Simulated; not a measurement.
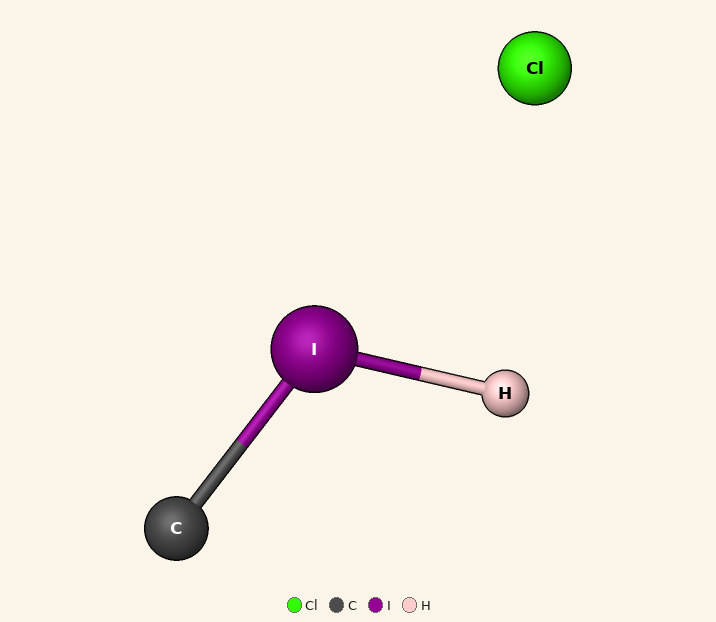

The species has charge −1 and is a spin singlet. The geometry was computed by an optimisation with PBE0-D4/def2-TZVPD. No frequency run is at hand to confirm it as a minimum. Level of theory: RKS PBE0-D4/def2-TZVPPD, core potentials on I.

What does the calculation give?

The species is CHClI⁻.
- HOMO energy (Kohn–Sham orbital): −1.52 eV

Time and hardware: the PBE0-D4/def2-TZVPPD run behind this (4 atoms in its input) took 2.6 s on 2 threads of Arm Neoverse V2. The host was shared, so the time is rough. The program was a development build.
